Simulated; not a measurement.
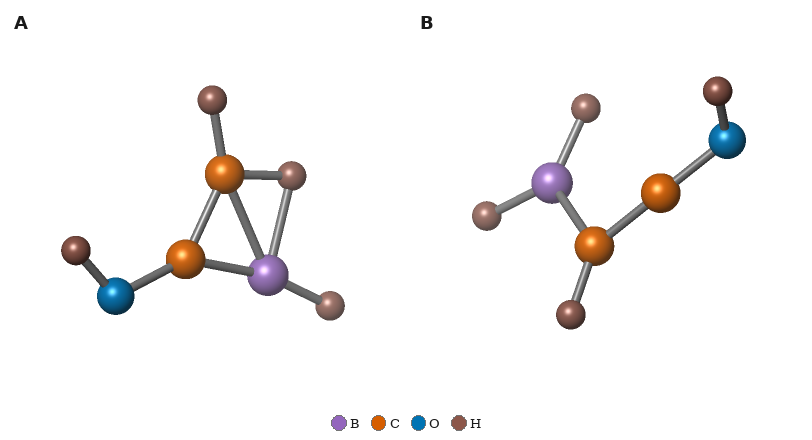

2 stationary structures of one formula. State: charge +1, singlet. Geometries: PBE0-D4/def2-TZVP. Electronic energies: RHF-CCSD(T) (frozen core)/def2-TZVPP, without zero-point energy. No frequency run is at hand to confirm each as a minimum. Each is one conformer, not always the lowest.

Rank them by energy, lowest first.

Answer. A is lowest (Cs); B lies 0.344 eV above it (C1).

Give E(B) − E(A) in eV at these levels too: RHF-CCSD(T) (frozen core)/def2-TZVPP; PBE0-D4/def2-TZVPP; B3LYP-D4/def2-TZVPP; PBE-D4/def2-TZVPP; r2SCAN-D4/def2-TZVPP; ωB97M-V/def2-TZVPP; PBE0-D4/def2-TZVP.

```tsv
level	E(B) − E(A) (eV)
RHF-CCSD(T) (frozen core)/def2-TZVPP	+0.344
PBE0-D4/def2-TZVPP	+0.500
B3LYP-D4/def2-TZVPP	+0.267
PBE-D4/def2-TZVPP	+0.434
r2SCAN-D4/def2-TZVPP	+0.388
ωB97M-V/def2-TZVPP	+0.420
PBE0-D4/def2-TZVP	+0.493
```

Cost: 14 timed runs behind this (inputs of 8 atoms) took 1.4 to 43 s of wall time each (median 2.5 s), on 2 threads of Intel Xeon at 2.6 GHz. The hosts were shared, and the program was a development build.
